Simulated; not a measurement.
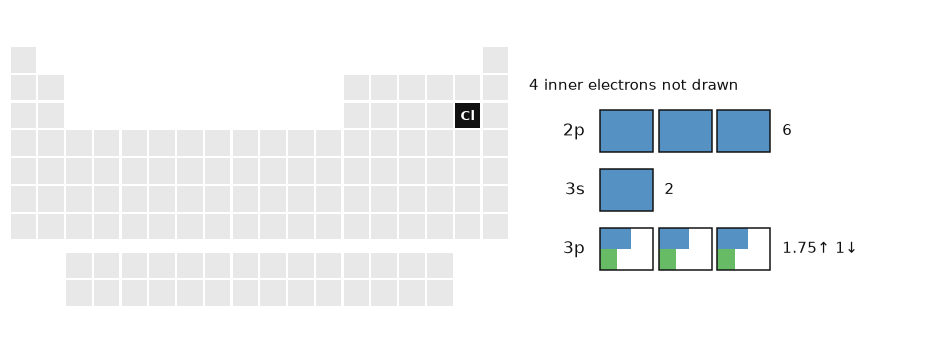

**Figure 1.** Left, the place of chlorine in the periodic table; right, the outer shells as the input fills them: a box for each of the 2l + 1 orbitals, shaded by the share of the shell that is filled, up spin in the upper half and down spin in the lower, with the electron count at the right.

**Cl (charge +2.25): atomic calculation**

Cl with charge +2.25 in the configuration [Ne] 3s2 3p2.75 (3p: 1.75 up, 1 down). Computed at this level: non-relativistic Kohn-Sham, r2SCAN, spin-polarised, spherical densities, point nucleus (the in-house radial solver).

**Input**
```
Z 17
configuration [Ne] 3s2 3p1.75 3p1
relativity non-relativistic
functional r2scan,r2scan
spin polarised
nucleus point
```

Energies in input and log are in hartree, lengths in bohr.

**Output**
```
1s      1   1.0000        -102.45675099
2s      1   1.0000         -10.59534652
2p      1   3.0000          -8.33914496
3s      1   1.0000          -1.82116510
3p      1   1.7500          -1.31161015
1s      2   1.0000        -102.44862465
2s      2   1.0000         -10.59070113
2p      2   3.0000          -8.32984975
3s      2   1.0000          -1.77228316
3p      2   1.0000          -1.26511634
Etot -458.34253949746915
Ekin 457.84440978235614
Encl -1074.0757604141654
Eh 185.09603254903553
Exc -27.20722141469539
err 8.300211490681465e-07
it 10
```

**Orbitals**

```
orbital  occupation  energy (eV)  ⟨r⟩ (bohr)  outer maximum (bohr)
  1s up           1      −2788.0     0.09142                0.0599
1s down           1      −2787.8     0.09141                0.0599
  2s up           1     −288.314      0.4441                 0.363
2s down           1     −288.188      0.4441                 0.363
  2p up           3     −226.920      0.4062                 0.302
2p down           3     −226.667      0.4062                 0.303
  3s up           1      −49.556       1.440                  1.25
3s down           1      −48.226       1.446                  1.25
  3p up        1.75      −35.691       1.577                  1.34
3p down           1      −34.426       1.587                  1.35
```

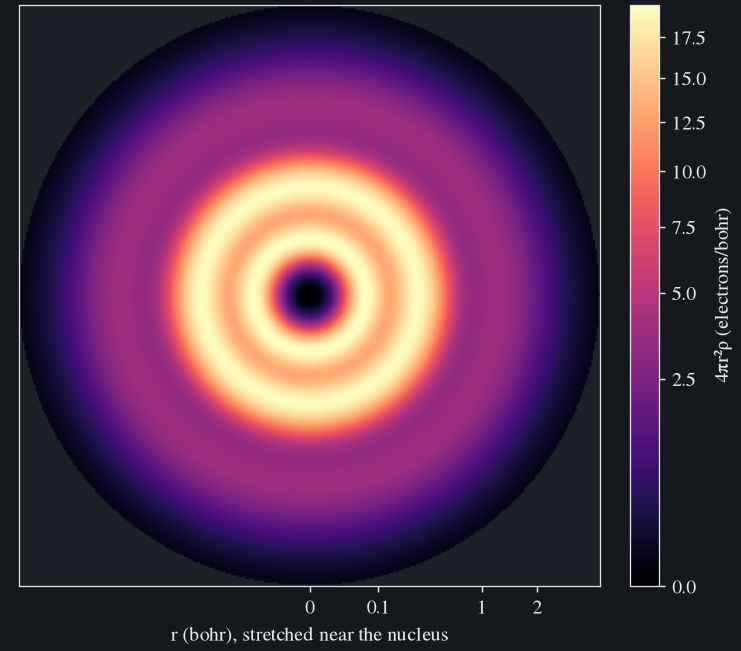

**Figure 2.** The radial density 4πr²ρ as a disc about the nucleus, with the radius drawn as r to the power 0.4. There are 3 maxima, at r = 0.0623, 0.316 and 1.25 bohr, parted by minima at 0.153 and 0.917 bohr, inside which lie 2.2 and 10.4 electrons.

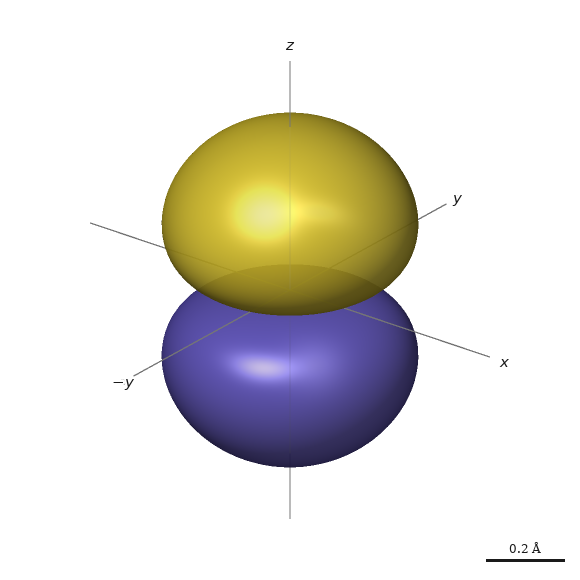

**Figure 3.** One occupied orbital of down spin is shown. The surface of constant |ψ| that holds about 95 % of the electron is drawn, yellow where ψ is positive and blue where it is negative. The radial function comes from the spherical calculation and is multiplied by a real spherical harmonic; the overall sign is chosen so that the largest lobe of P(r) is positive. It is 2p(z) of down spin. It has the nodal plane xy and no radial node. The maximum of P² lies at 0.303 bohr, ⟨r⟩ = 0.406 bohr, 90 % of the charge lies within 0.673 bohr, and the eigenvalue is −226.7 eV, with 3 electrons in the shell for this spin.

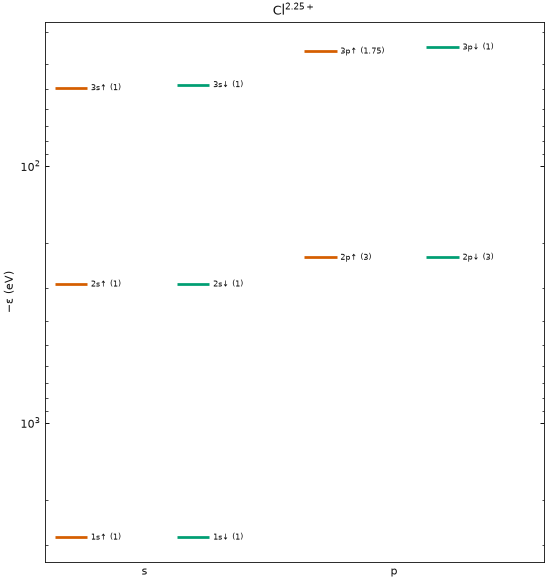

**Figure 4.** All occupied levels, on a logarithmic scale of binding energy, are drawn by angular momentum (occupations in brackets, up spins at the left of each column and down spins at the right). The highest occupied level is 3p down at −34.4 eV. The highest 6 occupied levels, from the top down, are 3p down (−34.4 eV), 3p up (−35.7 eV), 3s down (−48.2 eV), 3s up (−49.6 eV), 2p down (−226.7 eV), 2p up (−226.9 eV). The largest exchange splitting (down less up) among the shells drawn in both spins is that of 3s, 1.33 eV.

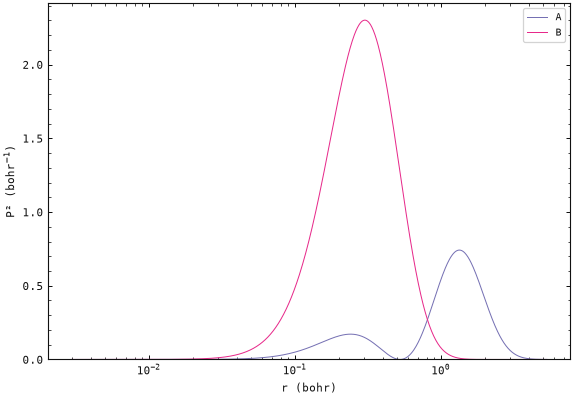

**Figure 5.** The radial probability densities P² of 2p up and 3p up. A is 3p up; B is 2p up. 2p up: outer maximum at 0.302 bohr, ⟨r⟩ = 0.406 bohr, 0 nodes, eigenvalue −226.9 eV; 3p up: outer maximum at 1.34 bohr, ⟨r⟩ = 1.58 bohr, 1 node, eigenvalue −35.7 eV.

**Results in brief**

- outcome: converged
- total energy: −458.342539 hartree
- kinetic energy: 457.844410 hartree
- electron–nucleus energy: −1074.0758 hartree
- Hartree energy: 185.096033 hartree
- exchange–correlation energy: −27.207221 hartree
- radius at density 0.001 e/bohr³: 3.23 bohr
- SCF iterations: 10
- hardware: 1 CPU thread, shared host

Cost: the run behind this took 0.08 s of wall time on one thread (processor not recorded).
